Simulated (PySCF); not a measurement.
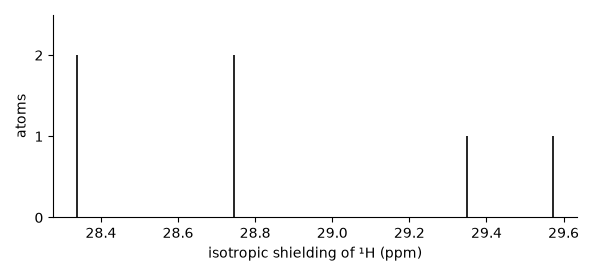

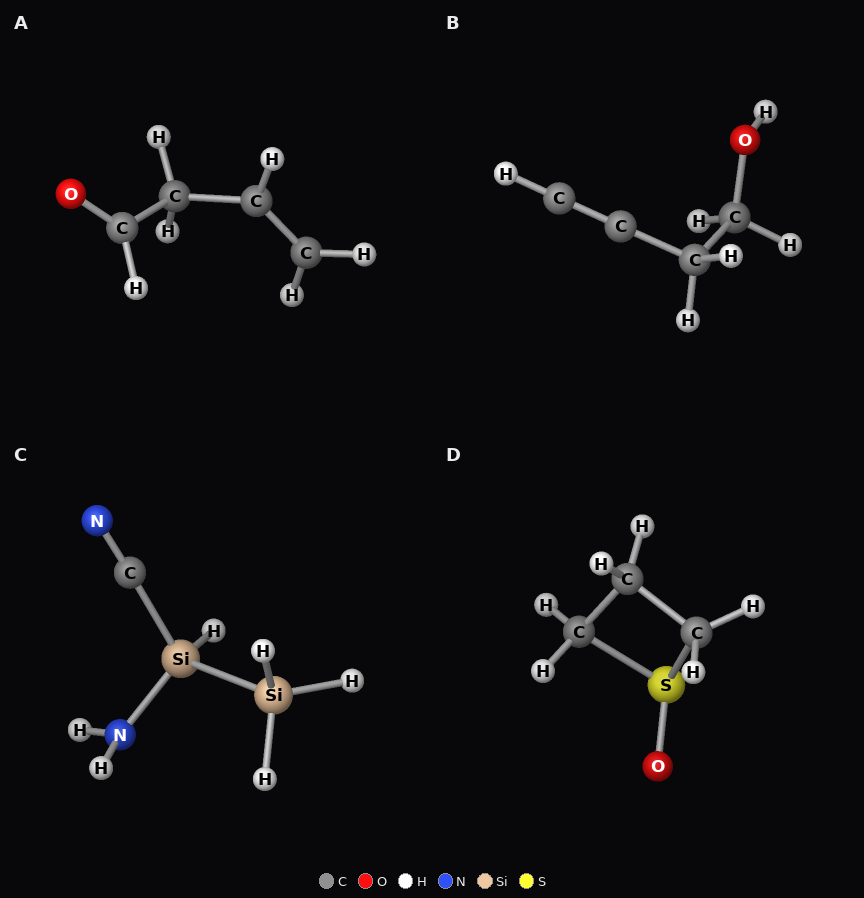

The sticks are computed shieldings of one of the molecules, for one fixed geometry (GFN2-xTB) with near-equal lines merged to their mean. Low shielding means a high chemical shift. Method: GIAO PBE0/pcSseg-1 NMR shielding, non-relativistic, gas phase (PySCF 2.14.0).

Question: Match the spectrum to a structure.

Answer: D, `O=S1CCC1`. Its 6 H atoms give lines at 28.34 (2 atoms), 28.74 (2 atoms), 29.35, 29.57 ppm.

Cost: 4 timed runs behind this (PBE0/pcSseg-1 NMR shielding; inputs of 11 atoms) needed 7.5 to 11 s of wall time each, on one thread (processor not recorded).
